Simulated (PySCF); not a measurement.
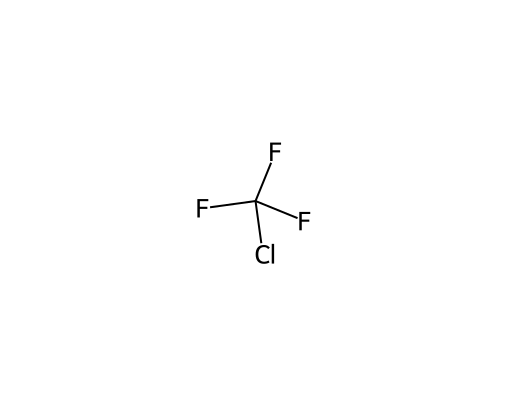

Source: calculation with PySCF.

Skeletal drawing of a molecule.

### Write the SMILES.

FC(F)(F)Cl

### What is the molecular formula?

CClF3.

### An optimisation with PBE0-D3(BJ)/def2-SVP gave a structure of which point group?

C3v.

Run time: the PBE0-D3(BJ)/def2-SVP geometry optimisation behind this (5 atoms in its input) needed 8.1 s of wall time on one thread (processor not recorded).
